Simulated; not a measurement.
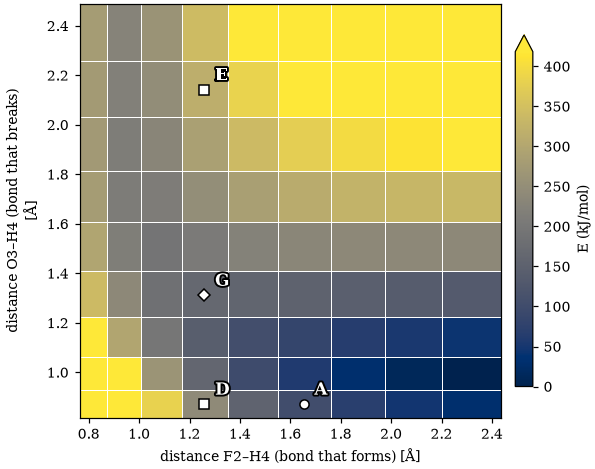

The reacting system FGaH2O (fragments FGaH₂O where the first distance is long, GaHO + FH where the second is long). The first coordinate is: distance F2–H4 (bond that forms); the second: distance O3–H4 (bond that breaks). Relaxed at each point: all other coordinates. The scan uses a 9 × 9 grid. Points are written as (first, second). Energies: kJ/mol, counted from the lowest grid point. Energies and slopes of some neighbouring points disagree (a jump in structure or state, or too coarse a mesh). The reference is spin-restricted, so regions where a bond is pulled apart into radicals lie too high. Level of theory: RKS r2SCAN-D4/def2-SVP.

The picture shows one coloured cell a grid point, one colour for all values above the top of the scale, lettered points.

Rank the lettered points by energy, lowest first.

A (102 kJ/mol), G (165 kJ/mol), D (242 kJ/mol), E (317 kJ/mol).

Time and hardware: the run behind this (5 atoms in its input) took 16 min on one thread of Arm Neoverse V2. The command was `dft run input.yaml --threads 1 --pin off --max-ram 2560MiB --backend cpu --events-out ev --progress --plain --runs-dir out`. The host was shared, and the program was a development build.
